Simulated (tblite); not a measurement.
## Property calculation of Ge₂H₆S₂

System: Ge₂H₆S₂.
Method: GFN2-xTB, R-SCC, ALPB solvent thf (tblite 0.8.0).

The geometry was optimised with GFN2-xTB.

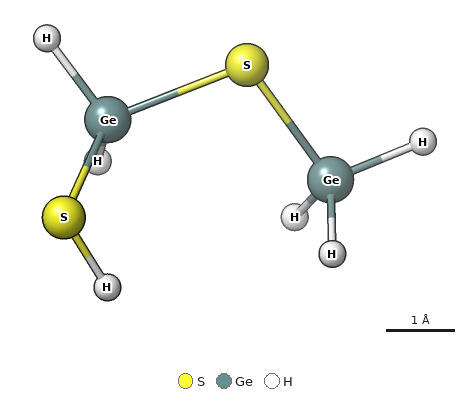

Fig. 1: The structure (ball-and-stick view, seen at a tilt). Sticks mark near contacts.

Results in brief

```csv
quantity,value
outcome,converged
total energy,−13.483363 hartree
basis functions,42
largest force,0.005 eV/Å
HOMO,−10.65 eV
LUMO,−6.25 eV
dipole moment,3.09 D
hardware,"1 thread of Arm Neoverse V2, 24 GiB of memory available, shared host"
peak memory,0.065 GiB
```

The input (xtb_job.py)
```python
"""GFN2-xTB single point with population analysis"""
import json
import numpy as np
from tblite.interface import Calculator
from tblite.interface import symbols_to_numbers

symbols = list(map(str, np.loadtxt("geom.xyz", skiprows=2, usecols=0, dtype=str, ndmin=1)))
numbers = np.array(symbols_to_numbers(symbols))
positions = np.loadtxt("geom.xyz", skiprows=2, usecols=(1, 2, 3), ndmin=2) / 0.52917721

calc = Calculator("GFN2-xTB", numbers, positions, charge=0, uhf=0)
calc.add("alpb-solvation", "thf", "reference")
calc.add("bond-orders")
calc.add("molecular-multipoles")
sp = calc.singlepoint()

thr = 0.1
print(f"E(total): {sp.get('energy') * 627.5095:.8f} kcal/mol")
eps = np.atleast_2d(sp.get("orbital-energies")) * 27.211386
occ = np.atleast_2d(sp.get("orbital-occupations"))
filled = occ.sum(axis=0) if eps.shape[0] == 1 else occ[0]
homo = np.nonzero(filled > 0.5)[0].max()
print("  MO   occupation   energy/eV")
for i in range(max(0, homo - 4), min(eps.shape[1], homo + 5)):
    print(f"{i + 1:4d} {filled[i]:10.4f} {eps[0, i]:12.4f}")
mu = sp.get("dipole") * 2.541746
print(f"Dipole moment: {np.linalg.norm(mu):.4f} D, components " + " ".join(f"{c:.4f}" for c in mu))
q = sp.get("charges")
print("atom     charge    atomic energy/Eh")
for i, (s, e) in enumerate(zip(symbols, sp.get("energies"))):
    print(f"{s:<2}{i + 1:<3} {q[i]:9.4f} {e:14.6f}")
bo = sp.get("bond-orders")
bo = bo[..., 0] if bo.ndim == 3 else bo
print("Wiberg-Mayer bond orders above {}:".format(thr))
for i in range(len(symbols)):
    for k in range(i):
        if bo[i, k] > thr:
            print(f"  {symbols[k]}{k + 1}-{symbols[i]}{i + 1}  {bo[i, k]:.3f}")
print("traceless quadrupole (xx xy yy xz yz zz, e bohr^2):", np.round(sp.get("quadrupole"), 4))
out = {k: np.asarray(sp.get(k)).tolist() for k in ("energy", "gradient", "charges", "dipole", "orbital-energies", "orbital-occupations", "bond-orders", "energies", "quadrupole")}
out.update(symbols=symbols, positions=(positions * 0.529177210903).tolist())
json.dump(out, open("results.json", "w"))
```

File geom.xyz
```
10
start geometry
S      2.596901    -0.046076    -1.019723
Ge     0.975116    -1.286546    -0.172709
S     -0.211785    -0.324044     1.456509
Ge    -1.491228     1.069619     0.313904
H      1.810021     0.681066    -1.802792
H      0.055674    -1.751313    -1.290560
H      1.628039    -2.478995     0.483189
H     -0.711997     2.261757    -0.166280
H     -2.094323     0.375956    -0.876551
H     -2.556417     1.498577     1.269746
```

Command:
```bash
python xtb_job.py
```

The program's output
```
------------------------------------------------------------
  cycle        total energy    energy error   density error
------------------------------------------------------------
      1     -13.44678862575  -1.3494953E+01   3.6841676E-01
      2     -13.44662667503   1.6195072E-04   1.6575662E-01
      3     -13.39924597569   4.7380699E-02   1.8785077E-01
      4     -13.47896021044  -7.9714235E-02   6.1148672E-02
      5     -13.48245003635  -3.4898259E-03   2.9193906E-02
      6     -13.48327939773  -8.2936137E-04   1.0845428E-02
      7     -13.48325818640   2.1211329E-05   8.1437072E-03
      8     -13.48335750334  -9.9316939E-05   2.6464250E-03
      9     -13.48336133083  -3.8274901E-06   1.5632367E-03
     10     -13.48336336157  -2.0307428E-06   3.8415349E-04
     11     -13.48336339984  -3.8269292E-08   2.5732172E-04
     12     -13.48336344814  -4.8302301E-08   1.2290972E-04
     13     -13.48336346032  -1.2184012E-08   4.5189059E-05
     14     -13.48336346179  -1.4671588E-09   1.2477387E-05
------------------------------------------------------------

 total:                                   0.006 sec
E(total): -8460.93866423 kcal/mol
  MO   occupation   energy/eV
   9     2.0000     -12.3707
  10     2.0000     -12.1518
  11     2.0000     -11.8790
  12     2.0000     -10.9013
  13     2.0000     -10.6527
  14     0.0000      -6.2531
  15     0.0000      -5.1146
  16     0.0000      -4.7265
  17     0.0000      -4.5441
Dipole moment: 3.0885 D, components -2.0780 0.4105 -2.2476
atom     charge    atomic energy/Eh
S 1     -0.3035      -3.424459
Ge2      0.2355      -1.955397
S 3     -0.3067      -3.405395
Ge4      0.1600      -1.997697
H 5      0.2210      -0.380927
H 6     -0.0025      -0.461525
H 7     -0.0092      -0.466564
H 8      0.0036      -0.462546
H 9     -0.0027      -0.464951
H 10     0.0046      -0.463902
Wiberg-Mayer bond orders above 0.1:
  S1-Ge2  1.028
  Ge2-S3  0.880
  S3-Ge4  0.966
  S1-H5  0.902
  Ge2-H6  0.788
  Ge2-H7  0.809
  Ge4-H8  0.835
  Ge4-H9  0.835
  Ge4-H10  0.841
traceless quadrupole (xx xy yy xz yz zz, e bohr^2): [-4.8587 -2.4863  5.0576  4.4646  0.3748 -0.1989]
```

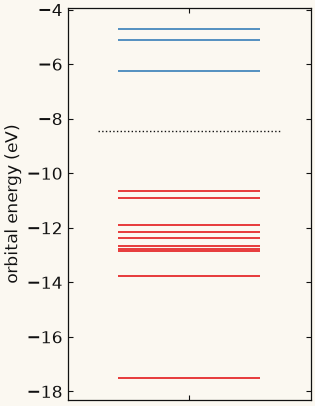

Fig. 2: Orbital energies near the frontier; the dotted line parts filled from empty levels, and levels within 0.02 eV of each other stand side by side. Highest filled −10.65 eV, lowest empty −6.25 eV, 4.40 eV apart.

The tblite run behind this (10 atoms in its input) took 0.14 s of wall time on one thread of Arm Neoverse V2. The machine was shared, so the time is rough.
